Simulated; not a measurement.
FH₅Si₂ (SMILES [SiH2]([SiH3])F)

```
atom    x (Å)    y (Å)    z (Å)
  Si  -1.1546   0.1805   0.0166
  Si   1.1862  -0.1487   0.0125
   F  -1.8332  -0.9288  -0.9482
   H  -1.5199   1.5143  -0.5051
   H  -1.7278   0.0123   1.3684
   H   1.5141  -1.5021   0.5203
   H   1.8123   0.8668   0.8961
   H   1.7229   0.0058  -1.3606
```

These are results of an electronic-structure code, Hartree-Fock, Gaussian basis def2-SVP, not measurements.

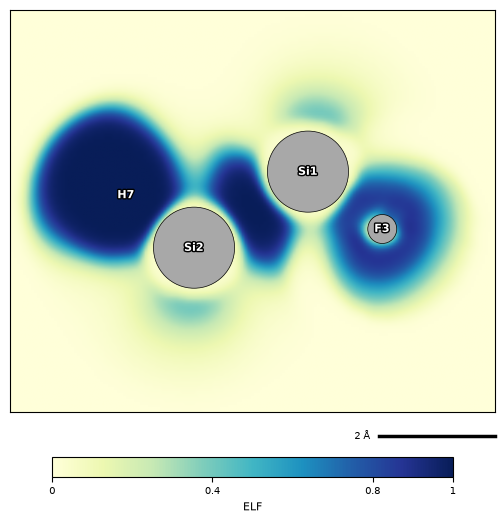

Figure 1. Electron localisation function on the plane of atoms Si1, Si2 and H7. Grey discs cover the atomic cores.

Read the bonding off the picture.

Answer.
- The plane passes through Si, F and H nuclei.
- Si–F (1.62 Å): the ELF peaks at about 0.85 in the valence shell of F, 0.6 Å from its nucleus, and is about 0.50 at the midpoint.
- Si–Si (2.36 Å): the ELF peaks at about 1 between the atoms, as expected for a covalent bond.
- Si–H (1.48 Å): the ELF climbs to about 1 towards the hydrogen, as it does in any bond to H.
- The ELF also peaks beside F3, away from the bonds: lone-pair regions.

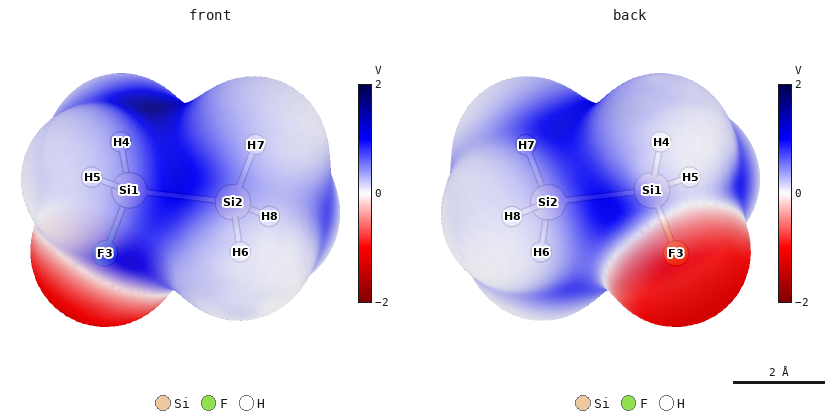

Figure 2. The electrostatic potential painted on the density surface at 0.001 e/bohr³, seen from the front and from behind; red is negative and blue positive.

Where is the surface potential most negative and most positive?

Answer. The most negative region (about −1.2 V, or −28 kcal/mol for a unit charge) lies over F3, the most positive (about +1.6 V, or +37 kcal/mol for a unit charge) over Si1.

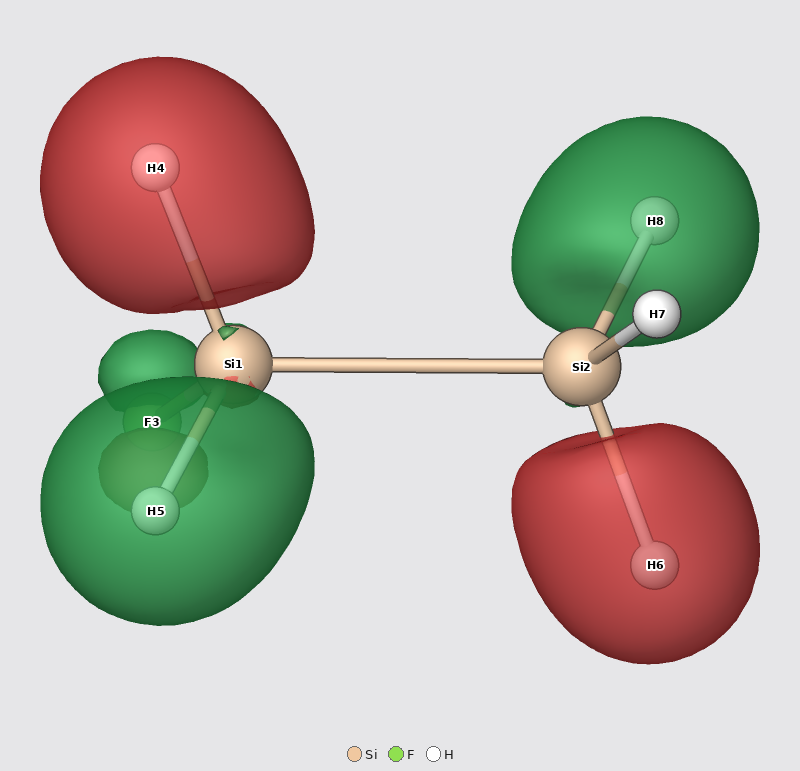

Figure 3. The HOMO−1 at ±0.15 Å⁻³ᐟ² (green and red are the two phases), seen from one side.

Where does this orbital lie, and at what energy?

Answer. Its weight (Hirshfeld) is mainly on Si1 (about 20 %), Si2 (about 20 %), H4 (about 15 %), H5 (about 15 %), H8 (about 10 %) and H6 (about 10 %). Its energy is −13.11 eV.

Run time: the run behind this (8 atoms in its input) took 2.3 s on 4 threads of Arm Neoverse V2, with a peak memory of 0.14 GiB. Launch command: `dft run input.yaml --threads 4 --pin off --max-ram 10240MiB --backend cpu --events-out ev --progress --plain --runs-dir out`. The host was shared with other jobs. The program was a development build.
